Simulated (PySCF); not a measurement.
# Atomic calculation, with input and output: Re²⁺

- system: Re²⁺, configuration 1s2 2s2 2p6 3s2 3p6 3d10 4s2 4p6 4d10 4f14 5s2 5p6 5d5, multiplicity 6.
- method: unrestricted PBE0, ANO-RCC-VTZP, spin-free X2C-1e, Gaussian nucleus (PySCF)

**The input**
```python
from pyscf import gto, scf, dft, mp, cc
import basis_set_exchange as bse
mol = gto.M(atom="Re 0 0 0", charge=2, spin=5, symmetry="D2h",
            basis=gto.basis.parse(bse.get_basis("ANO-RCC-VTZP", elements=["Re"], fmt="nwchem")),
            nucmod="G")
mf = dft.UKS(mol, xc="PBE0").sfx2c1e()
mf.irrep_nelec = {'Ag': (11, 9), 'B1g': (3, 2), 'B2g': (3, 2), 'B3g': (3, 2), 'Au': (1, 1), 'B1u': (6, 6), 'B2u': (6, 6), 'B3u': (6, 6)}
mf.kernel()
```

The script is an equivalent of what the driver set up; the driver started from orbitals of its own, so the log can be shorter than this script's would be, and it computed the properties (radii, ⟨L²⟩, response) afterwards. It held the occupations shell by shell, which the script's counts by irreducible representation don't always enforce.

Hardware: 1 CPU thread, shared host.

**Log (extracts)**
```
damping factor = 0
level_shift factor = 0
DIIS = <class 'pyscf.scf.diis.CDIIS'>
diis_start_cycle = 1
diis_space = 10
diis_damp = 0
SCF conv_tol = 1e-09
SCF conv_tol_grad = None
number electrons alpha = 39  beta = 34
XC functionals = PBE0
    C. Adamo and V. Barone.,  J. Chem. Phys. 110, 6158 (1999)
    M. Ernzerhof and G. E. Scuseria.,  J. Chem. Phys. 110, 5029 (1999)
cycle= 1 E= -16691.9175407263  delta_E= -0.013  |g|= 0.239  |ddm|= 0.107
cycle= 2 E= -16691.9142077117  delta_E= 0.00333  |g|= 0.331  |ddm|= 0.0613
cycle= 3 E= -16691.9208897145  delta_E= -0.00668  |g|= 0.00476  |ddm|= 0.0382
cycle= 4 E= -16691.9208916624  delta_E= -1.95e-06  |g|= 0.000842  |ddm|= 0.00121
cycle= 5 E= -16691.9208917817  delta_E= -1.19e-07  |g|= 3.26e-05  |ddm|= 0.000309
cycle= 6 E= -16691.9208917818  delta_E= -5.46e-11  |g|= 6.57e-07  |ddm|= 4.33e-06
converged SCF energy = -16691.9208917818  <S^2> = 8.7523352  2S+1 = 6.0007784
```

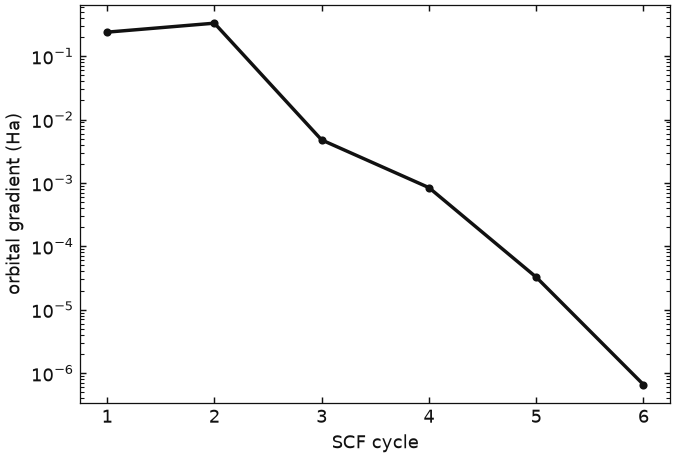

Figure 1. Convergence: orbital gradient against the SCF cycle. The residual falls almost steadily, with no more than small rises or pauses. It goes from 0.24 to 6.6×10⁻⁷ in 6 steps.

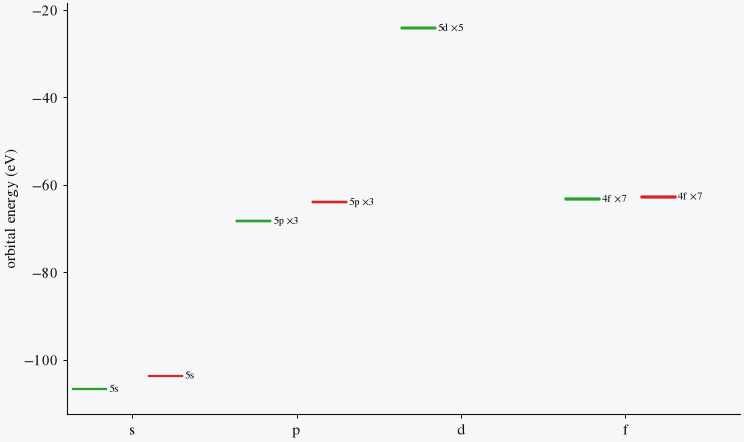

Figure 2. Orbital energies of the mean field, from the top down to −106.8 eV, by angular momentum, α spin at the left of each column and β at the right; ×n counts the orbitals under one label. The highest filled orbital is 5d α at −24.2 eV, the lowest empty one s α at −19.6 eV.

**Summary**

- outcome: converged
- total energy: −16691.9209 hartree
- ⟨S²⟩: 8.752
- SCF iterations: 6
- CPU time: 4 s (integrals apart)
